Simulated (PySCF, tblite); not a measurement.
# C4H10BN3: geometry, infrared bands and NMR shifts

Wanted: the infrared bands and NMR shifts of C4H10BN3 (`N#C[B@H-](N)[NH2+]C1CC1`), by calculation.

Programs: tblite 0.8.0 and PySCF 2.14.0, with density-fitted response routines of our own. Each step states its level of theory. These are calculated values for one molecule in the gas phase, unless marked as measured. Atoms count from 0, in the outputs and in this text.

### Step 1. The molecule as given

18 atoms, charge 0, multiplicity 1; geometry from: force field or distance geometry start.

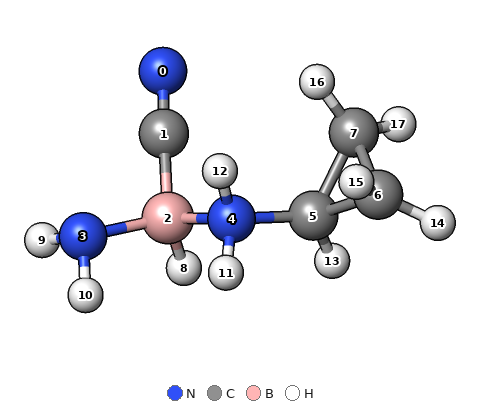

As it starts; nitrogen blue, carbon grey, boron pink, hydrogen white, atoms numbered.

### Step 2. Geometry optimisation with GFN2-xTB

Job settings and geometry (Å):

```
{"job": {"kind": "relax", "xc": "GFN2-xTB", "basis": "xTB"}, "charge": 0, "multiplicity": 1}
N     -0.588100    -0.663600    -2.949400
C     -0.954300    -0.461400    -1.873600
B     -1.412400    -0.208000    -0.404100
N     -2.672500     0.698200    -0.446300
N     -0.302500     0.487400     0.415100
C      0.805000    -0.441600     0.663700
C      2.078200     0.252400     1.147300
C      2.016500    -0.303500    -0.258600
H     -1.700300    -1.253600     0.097900
H     -3.429500     0.169900    -0.938400
H     -3.009000     0.802200     0.544300
H     -0.696700     0.773000     1.335700
H      0.004100     1.355700    -0.084600
H      0.604200    -1.425700     1.138700
H      2.695000    -0.349700     1.844900
H      2.039400     1.359800     1.213100
H      1.935300     0.470300    -1.051500
H      2.578800    -1.255700    -0.405900
```

Command:

```
> OMP_NUM_THREADS=1 python probes_run.py task.json out
```

One launch serves the whole session: the jobs run in the order shown.

Standard output:

```text
step      E/eV     max force
  0    -641.54511    2.179
  1    -641.79894    1.856
  2    -641.77383    5.945
  3    -641.99159    0.607
  4    -642.01949    0.409
  5    -642.06562    0.479
  6    -642.09049    0.386
  7    -642.10480    0.300
  8    -642.11761    0.288
  9    -642.12699    0.241
 10    -642.13422    0.190
 11    -642.14150    0.261
 12    -642.15044    0.255
 13    -642.16005    0.280
 14    -642.16876    0.242
 15    -642.17523    0.181
 16    -642.18072    0.183
 17    -642.18692    0.235
 18    -642.19419    0.262
 19    -642.20124    0.246
 20    -642.20619    0.370
 21    -642.21190    0.294
 22    -642.21809    0.217
 23    -642.22490    0.165
 24    -642.23044    0.183
 25    -642.23820    0.269
 26    -642.24537    0.262
 27    -642.25204    0.357
 28    -642.25892    0.281
 29    -642.26484    0.188
 30    -642.27231    0.334
 31    -642.27687    0.368
 32    -642.28521    0.437
 33    -642.29078    0.170
 34    -642.29230    0.416
 35    -642.29666    0.127
 36    -642.29883    0.129
 37    -642.30305    0.120
 38    -642.30392    0.097
 39    -642.30501    0.093
 40    -642.30591    0.103
 41    -642.30718    0.145
 42    -642.30831    0.101
 43    -642.30927    0.070
 44    -642.30977    0.059
 45    -642.31017    0.051
 46    -642.31052    0.050
 47    -642.31096    0.055
 48    -642.31134    0.041
 49    -642.31160    0.035
 50    -642.31176    0.042
 51    -642.31193    0.041
 52    -642.31210    0.034
 53    -642.31232    0.027
 54    -642.31256    0.027
 55    -642.31279    0.034
 56    -642.31297    0.029
 57    -642.31311    0.028
 58    -642.31322    0.030
 59    -642.31335    0.032
 60    -642.31349    0.030
 61    -642.31361    0.027
 62    -642.31373    0.024
 63    -642.31386    0.027
 64    -642.31402    0.024
 65    -642.31416    0.026
 66    -642.31429    0.026
 67    -642.31443    0.035
 68    -642.31459    0.038
 69    -642.31481    0.037
 70    -642.31503    0.031
 71    -642.31518    0.027
 72    -642.31531    0.037
 73    -642.31549    0.039
 74    -642.31570    0.030
 75    -642.31591    0.032
 76    -642.31608    0.030
 77    -642.31626    0.033
 78    -642.31647    0.039
 79    -642.31670    0.042
 80    -642.31689    0.026
 81    -642.31703    0.031
 82    -642.31714    0.030
 83    -642.31728    0.039
 84    -642.31747    0.041
 85    -642.31764    0.028
 86    -642.31775    0.024
 87    -642.31783    0.023
 88    -642.31792    0.031
 89    -642.31802    0.027
 90    -642.31810    0.020
 91    -642.31817    0.019
 92    -642.31822    0.019
 93    -642.31827    0.017
 94    -642.31829    0.009
```

Along the way: (not every step is listed) (the energy doesn't fall at every step)

```
step  energy from step 0 (eV)  largest force (eV/Å)
   0                   0.0000                2.1785
   1                  -0.2538                1.8558
   2                  -0.2287                5.9449
   3                  -0.4465                0.6075
   4                  -0.4744                0.4088
   5                  -0.5205                0.4793
   6                  -0.5454                0.3860
   7                  -0.5597                0.3002
   8                  -0.5725                0.2876
  16                  -0.6356                0.1829
  24                  -0.6853                0.1835
  32                  -0.7401                0.4373
  40                  -0.7608                0.1027
  48                  -0.7662                0.0412
  56                  -0.7679                0.0293
  64                  -0.7689                0.0239
  72                  -0.7702                0.0375
  80                  -0.7718                0.0263
  88                  -0.7728                0.0311
  89                  -0.7729                0.0266
  90                  -0.7730                0.0200
  91                  -0.7731                0.0186
  92                  -0.7731                0.0194
  93                  -0.7732                0.0170
  94                  -0.7732                0.0095
```

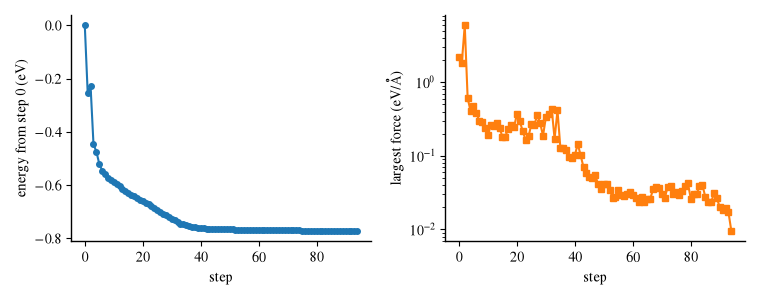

Energy and largest force along the relaxation.

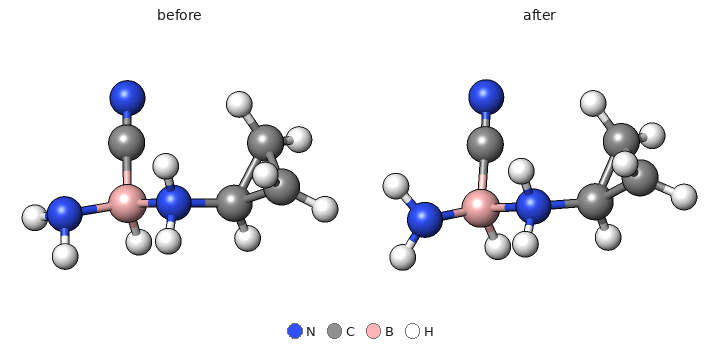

Before and after, at one scale.

Distances of close pairs at the start and the end, largest changes first:

```
  bond  before (Å)  after (Å)  change (Å)
 B2–N4       1.545      1.747      +0.202
 B2–N3       1.553      1.479      -0.074
N3–H10       1.051      1.006      -0.046
 N3–H9       1.046      1.007      -0.039
C7–H17       1.116      1.078      -0.038
 C5–C7       1.529      1.494      -0.035
C7–H16       1.111      1.079      -0.032
N4–H12       1.048      1.017      -0.031
```

The next job starts from the end point, and lists it.

### Step 3. Harmonic vibrations with GFN2-xTB

Job settings and geometry (Å):

```
{"job": {"kind": "ir", "xc": "GFN2-xTB", "basis": "xTB"}, "charge": 0, "multiplicity": 1}
N     -0.542636    -0.577141    -2.853433
C     -0.963753    -0.517221    -1.785267
B     -1.585071    -0.393249    -0.367430
N     -2.688651     0.586779    -0.277252
N     -0.309567     0.387514     0.535369
C      0.897204    -0.373139     0.763302
C      2.187706     0.335838     1.056866
C      1.978522    -0.341950    -0.266859
H     -1.747931    -1.426981     0.196930
H     -2.914344     1.121086    -1.100843
H     -3.538612     0.296310     0.174893
H     -0.757775     0.659205     1.407697
H     -0.109002     1.234131     0.008975
H      0.692623    -1.309274     1.266380
H      2.871027    -0.107521     1.764342
H      2.183942     1.415950     1.080655
H      1.823119     0.269752    -1.141575
H      2.514440    -1.253771    -0.474406
```

Standard output:

```text
mode    cm-1     km/mol
  1      28.3      0.11
  2      66.6      3.98
  3     111.5     10.36
  4     152.8      6.84
  5     180.1      2.98
  6     213.1     55.66
  7     261.2     11.98
  8     319.5     37.06
  9     389.8      7.59
 10     440.2     81.46
 11     477.0      6.59
 12     503.0      5.13
 13     633.0    112.19
 14     686.8    152.82
 15     785.3     10.55
 16     788.7      1.22
 17     851.6      0.81
 18     874.5     10.50
 19     918.6     14.51
 20     957.1      5.41
 21     982.4     31.17
 22    1015.6    133.84
 23    1038.7     21.30
 24    1062.7      5.32
 25    1072.6      0.61
 26    1086.8     13.96
 27    1103.2     29.36
 28    1123.0    118.06
 29    1143.9      1.06
 30    1162.1    187.31
 31    1200.6      8.51
 32    1248.3      1.13
 33    1379.4     22.73
 34    1437.5      2.45
 35    1486.6     10.30
 36    1502.1     62.05
 37    1581.8     31.47
 38    2354.2     82.16
 39    2466.1    197.26
 40    3066.6      8.38
 41    3086.5     23.71
 42    3103.6      7.09
 43    3110.4     14.00
 44    3127.0     25.77
 45    3352.5      4.39
 46    3375.3      3.91
 47    3490.3      6.98
 48    3522.1      7.70
```

Which atoms move in the most intense modes:

```
cm⁻¹  km/mol                                 atoms
 440    81.5   H9 20 %, H10 16 %, N4 11 %, N3 10 %
 633   112.2   H11 22 %, N4 21 %, B2 11 %, H9 11 %
 687   152.8  B2 25 %, N4 17 %, H12 16 %, H11 12 %
1016   133.8                      H8 53 %, B2 11 %
1123   118.1  H11 36 %, H12 18 %, N4 14 %, C5 10 %
1162   187.3            B2 45 %, H8 21 %, H11 13 %
2354    82.2                      C1 58 %, N0 41 %
2466   197.3                               H8 93 %
```

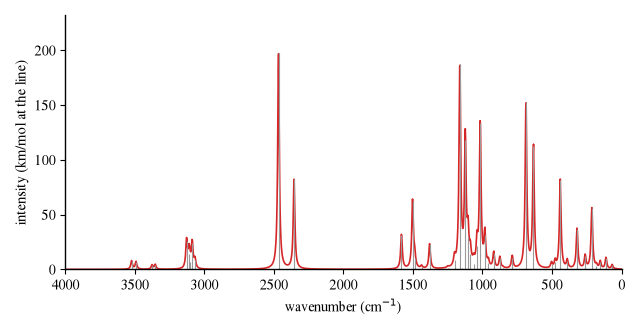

The infrared spectrum from these modes, unscaled. Lines are broadened to a width of 14 cm⁻¹ (Lorentzian).

### Step 4. NMR shieldings: PBE0/pcSseg-1

The job, as its differences from that of step 3:

```diff
@@ -1,2 +1,2 @@
-{"job": {"kind": "ir", "xc": "GFN2-xTB", "basis": "xTB"}, "charge": 0, "multiplicity": 1}
+{"job": {"kind": "nmr", "xc": "PBE0", "basis": "pcSseg-1"}, "charge": 0, "multiplicity": 1}
 N     -0.542636    -0.577141    -2.853433
```

With the program's defaults for keys left out, this is: GIAO PBE0/pcSseg-1 NMR shielding, non-relativistic, gas phase.

Standard output:

```text
coarse grid: 14816 points
cycle   1  E = -346.9871864713  dE =  1.019e+00  |g| = 5.560e-01  |ddm| = 3.673e+00
cycle   2  E = -346.9289071240  dE =  5.828e-02  |g| = 7.938e-01  |ddm| = 1.170e+00
cycle   3  E = -347.0586870600  dE = -1.298e-01  |g| = 1.948e-01  |ddm| = 6.318e-01
cycle   4  E = -347.0662367584  dE = -7.550e-03  |g| = 7.061e-02  |ddm| = 1.603e-01
cycle   5  E = -347.0672420863  dE = -1.005e-03  |g| = 1.797e-02  |ddm| = 5.404e-02
cycle   6  E = -347.0673126186  dE = -7.053e-05  |g| = 3.377e-03  |ddm| = 1.710e-02
cycle   7  E = -347.0673149667  dE = -2.348e-06  |g| = 1.189e-03  |ddm| = 3.865e-03
final grid: 142736 points
cycle   8  E = -347.1061653377  dE = -5.562e-05  |g| = 9.861e-03  |ddm| = 3.602e-02
cycle   9  E = -347.1061572032  dE =  8.135e-06  |g| = 1.178e-02  |ddm| = 1.806e-02
cycle  10  E = -347.1061883089  dE = -3.111e-05  |g| = 7.915e-04  |ddm| = 9.385e-03
cycle  11  E = -347.1061884453  dE = -1.364e-07  |g| = 2.891e-04  |ddm| = 8.488e-04
cycle  12  E = -347.1061884587  dE = -1.343e-08  |g| = 1.572e-04  |ddm| = 2.762e-04
cycle  13  E = -347.1061884632  dE = -4.491e-09  |g| = 5.896e-05  |ddm| = 1.182e-04
cycle  14  E = -347.1061884640  dE = -7.461e-10  |g| = 1.199e-05  |ddm| = 4.613e-05
converged SCF energy = -347.1061884640

GIAO shielding tensors (ppm)
atom      isotropic    diamagn.    paramagn.     s11        s22        s33       span
  0 N      -64.384     340.714    -405.098   -241.363   -228.427    276.637    518.001
  1 C       49.298     262.839    -213.540    -73.257    -68.027    289.179    362.436
  2 B      113.164     187.382     -74.218     86.802    120.360    132.331     45.529
  3 N      237.158     310.997     -73.839    220.062    229.997    261.416     41.353
  4 N      165.975     322.305    -156.330    134.513    153.267    210.144     75.631
  5 C      160.793     245.419     -84.626    126.351    142.508    213.520     87.169
  6 C      179.483     256.551     -77.068    145.960    175.877    216.611     70.651
  7 C      177.855     251.331     -73.477    145.384    177.200    210.980     65.596
  8 H       28.720      30.475      -1.756     26.244     29.100     30.816      4.572
  9 H       31.177      29.309       1.868     24.245     28.620     40.665     16.420
 10 H       30.933      28.655       2.278     23.822     26.850     42.127     18.306
 11 H       28.781      33.274      -4.493     22.726     27.770     35.848     13.122
 12 H       30.283      35.676      -5.393     26.187     29.533     35.128      8.940
 13 H       29.403      31.295      -1.892     22.824     28.077     37.308     14.485
 14 H       31.057      30.360       0.697     25.052     26.588     41.531     16.479
 15 H       31.457      32.048      -0.591     25.605     29.165     39.600     13.995
 16 H       30.374      32.875      -2.500     25.616     27.673     37.835     12.218
 17 H       30.624      30.904      -0.281     25.362     25.985     40.524     15.161
```

Run time: 54 s. Hardware: 1 thread of Arm Neoverse N1, shared host; peak memory 0.84 GiB.

Shifts follow as δ = σ(reference) − σ, with reference shieldings (ppm) from runs at the same level and on the same kind of geometry: 1H TMS 31.72, 13C TMS 186.9, 15N NH3 267.7, 11B BF3·OEt2 100.1. The references are single molecules in the gas phase, so shifts against H2O, NH3, PH3, H3PO4 or CFCl3 are not on the usual liquid scales and can be off by tens of ppm. Atoms listed in one row are averaged.

```
  atoms                                     environment  σ (ppm)  δ (ppm)  δ scaled to CDCl3
     C1                                  nitrile carbon     49.3    137.6              132.4
     C5                      three-membered-ring carbon    160.8     26.1               23.6
     C7                      three-membered-ring carbon    177.9      9.1                6.9
     C6                      three-membered-ring carbon    179.5      7.4                5.3
     H8            hydrogen on a boron bonded to C, 2 N    28.72     3.00                  –
    H11  hydrogen on a donor nitrogen of a Lewis adduct    28.78     2.94                  –
    H13        hydrogen on a three-membered-ring carbon    29.40     2.31               2.29
    H12  hydrogen on a donor nitrogen of a Lewis adduct    30.28     1.43                  –
    H16        hydrogen on a three-membered-ring carbon    30.37     1.34               1.37
    H17        hydrogen on a three-membered-ring carbon    30.62     1.09               1.14
H9, H10              hydrogen on a nitrogen bonded to B    31.05     0.66                  –
    H14        hydrogen on a three-membered-ring carbon    31.06     0.66               0.73
    H15        hydrogen on a three-membered-ring carbon    31.46     0.26               0.35
     N0                                nitrile nitrogen    -64.4    332.1                  –
     N4                donor nitrogen of a Lewis adduct    166.0    101.8                  –
     N3                       nitrogen bonded to B, 2 H    237.2     30.6                  –
     B2                       boron bonded to C, 2 N, H    113.2    -13.1                  –
```

The scaled column applies a straight-line fit of computed shieldings to shifts measured in CDCl3 (root-mean-square error 0.16 ppm for H, 1.9 ppm for C).

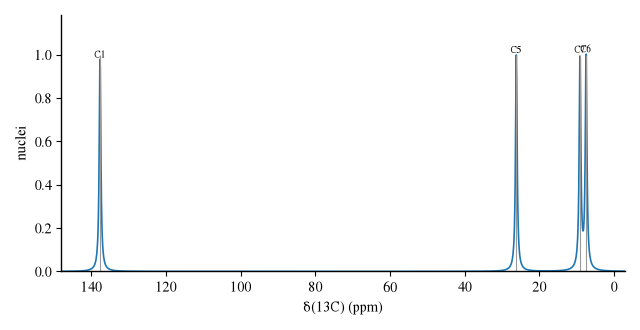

13C lines at the computed shifts, without couplings. Lines are broadened to a width of 0.52 ppm (Lorentzian).

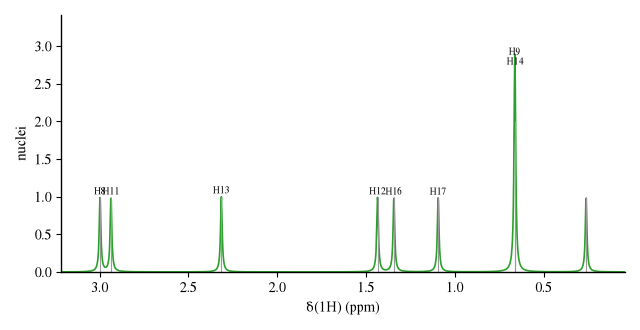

1H lines at the computed shifts, without couplings. Lines are broadened to a width of 0.01 ppm (Lorentzian).

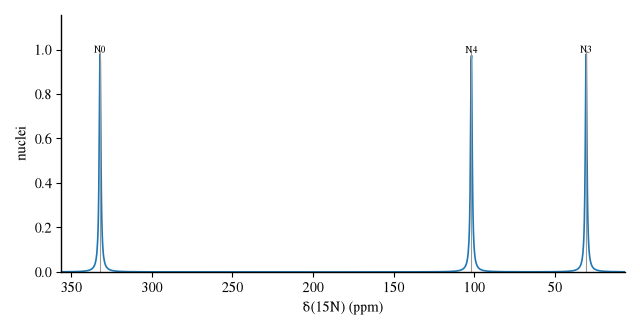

15N lines at the computed shifts, without couplings. Lines are broadened to a width of 1 ppm (Lorentzian).

The run also stored atomic charges by several schemes (e):

```
atoms  Mulliken    IAO  Hirshfeld  ESP fit
   N0     -0.28  -0.28      -0.26    -0.45
   C1     -0.12   0.03      -0.01     0.10
   B2      0.32  -0.01       0.07     0.59
   N3     -0.55  -0.66      -0.30    -1.23
   N4     -0.36  -0.31      -0.06    -0.62
   C5     -0.11  -0.04       0.02    -0.05
   C6     -0.20  -0.31      -0.09    -0.34
   C7     -0.18  -0.29      -0.08    -0.30
```

ESP fit charges:

N0 -0.45; C1 0.10; B2 0.59; N3 -1.23; N4 -0.62; C5 -0.05; C6 -0.34; C7 -0.30; H8 -0.19; H9 0.42; H10 0.41; H11 0.38; H12 0.42; H13 0.19; H14 0.17; H15 0.14; H16 0.19; H17 0.17

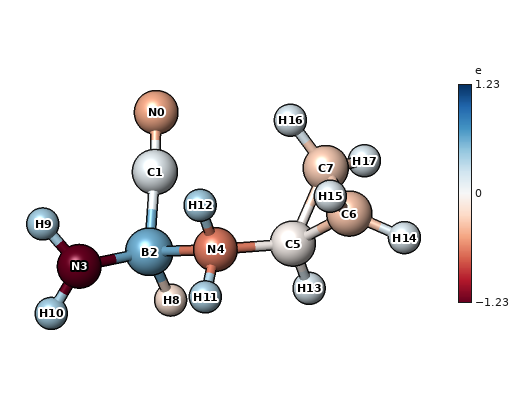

ESP fit charges, as colours on the atoms.

Mayer bond orders: N0–C1 2.95, C1–B2 0.86, B2–N3 1.10, B2–N4 0.48, N4–C5 0.94, C5–C6 0.96, C6–C7 0.96, C7–C5 0.96.

Ring of atoms C5, C6, C7: NICS(0) -41.9, NICS(1) -8.4, NICS(1)zz -21.2 ppm (means of both faces).

In rings of three or four atoms NICS is ruled by the nearby σ bonds, so it says little on aromaticity.

### Step 5. What came out

| quantity | value |
| --- | --- |
| strongest single infrared mode (GFN2-xTB) | 2466 cm⁻¹, 197 km/mol |
| zero-point energy (GFN2-xTB) | 92.0 kcal/mol |
| 13C shifts against TMS (PBE0/pcSseg-1) | 137.6, 26.1, 9.1, 7.4 ppm |
| 1H shifts against TMS (PBE0/pcSseg-1, means over atoms taken as alike) | 3.00, 2.94, 2.31, 1.43, 1.34, 1.09, 0.66, 0.66, 0.26 ppm |
| 15N shifts against NH3 (PBE0/pcSseg-1) | 332.1, 101.8, 30.6 ppm |
| 11B shifts against BF3·OEt2 (PBE0/pcSseg-1) | -13.1 ppm |

**Reading.** Over 94 steps the energy fell by 0.773 eV; of the close pairs, B2–N4 changed most, 1.545 to 1.747 Å. All 48 modes are real, so the xTB geometry is a minimum. The strongest single mode, at 2466 cm⁻¹, moves mainly H8. Unscaled tight-binding wavenumbers are off by several per cent, some by more. Its intensities can rank the bands wrongly. At PBE0/pcSseg-1: The widest tensor belongs to N0: span 518 ppm, with a paramagnetic part of -405 ppm.
